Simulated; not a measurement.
# AlNOS (SMILES N#S[O][Al]): what the fields show

The calculation's input:

```
crystal:
  periodic: [false, false, false]
  atoms:
    - {symbol: Al, position_ang: [0.828613, -0.867068, -2.251775]}
    - {symbol: N, position_ang: [-1.026974, 1.439982, 0.684675]}
    - {symbol: O, position_ang: [-0.074121, -0.720692, -0.746334]}
    - {symbol: S, position_ang: [-0.913312, -0.040096, 0.609409]}
basis:
  gaussian:
    orbitals: def2-TZVPD
total_charge: 0
hamiltonian:
  xc: pbe0
output: {forces: true, orbitals: {seedname: orbitals}}
```

Launched as:

```sh
dft run input.yaml --threads 1 --pin off --max-ram 2610MiB --events-out events.jsonl --progress --plain --runs-dir runs
```

Geometry: BLYP-D3(BJ)/def2-SVP.

Method: isolated molecule in a Gaussian basis; Kohn-Sham density functional theory, functional PBE0.

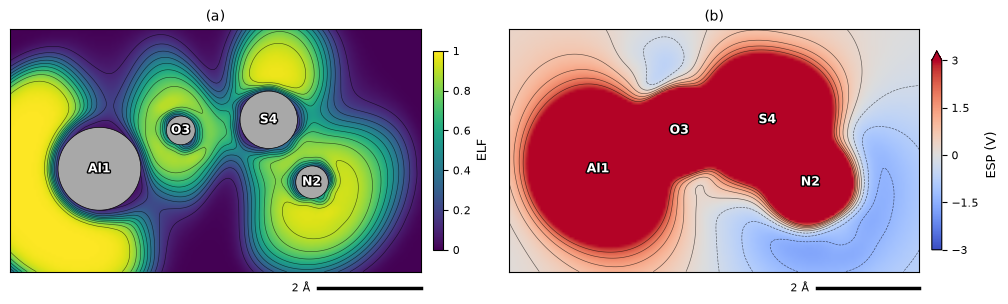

Figure 1. (a) electron localisation function; (b) molecular electrostatic potential on the molecular plane. Grey discs cover the atomic cores in the ELF map.

Question: Read the bonding off the picture.

Answer: The plane passes through Al, N, O and S nuclei. S–N (1.49 Å): the ELF peaks at about 0.85 between the atoms; localised, covalent bonding. S–O (1.73 Å): the ELF peaks at about 0.80 between the atoms; a polar covalent bond. Al–O (1.76 Å): the ELF peaks at about 0.85 in the valence shell of O, 0.6 Å from its nucleus, and is about 0.35 at the midpoint. The ELF also peaks beside N2, O3 and S4, away from the bonds: lone-pair regions. In this plane, outside the dense part of the molecule, the potential is most negative (−1.7 V) near N2.

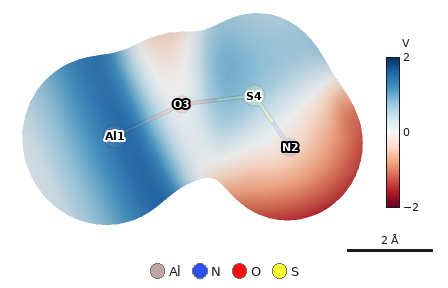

Figure 2. The molecular electrostatic potential painted on the density surface at 0.002 e/bohr³, seen across its widest extent; red is negative and blue positive.

Question: Where is the surface potential most negative and most positive?

Answer: The most negative region (about −1.5 V) lies over N2, the most positive (about +1.6 V) over Al1. N2 is a likely acceptor of a hydrogen bond.

Question: How polar is the molecule by this calculation?

Answer: Its dipole moment is 2.47 D.

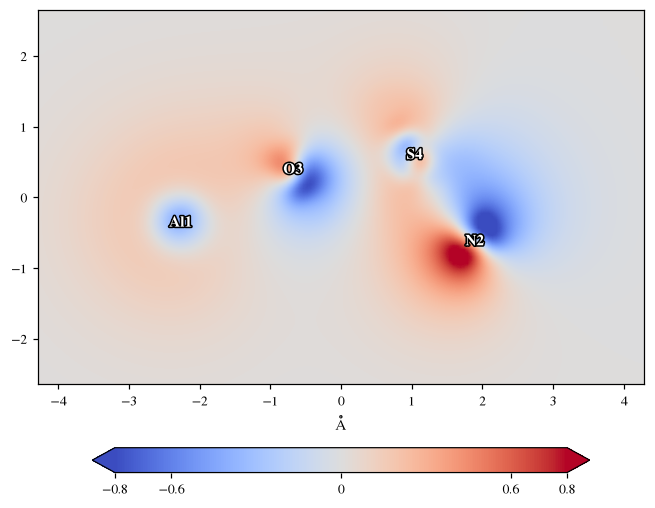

Figure 3. The HOMO−1 on the molecular plane (values in Å⁻³ᐟ²; the overall sign is arbitrary).

Question: What is the character of this orbital?

Answer: Its weight (Hirshfeld) is mainly on N2 (about 45 %), Al1 (about 25 %), S4 (about 20 %) and O3 (about 15 %); it is symmetric in the molecular plane (an in-plane orbital: σ, lone-pair or in-plane π type). Its energy is −8.31 eV.

The run behind this (4 atoms in its input) took 6 s of wall time on one thread of Arm Neoverse V2. The host was shared, and the program was a development build.
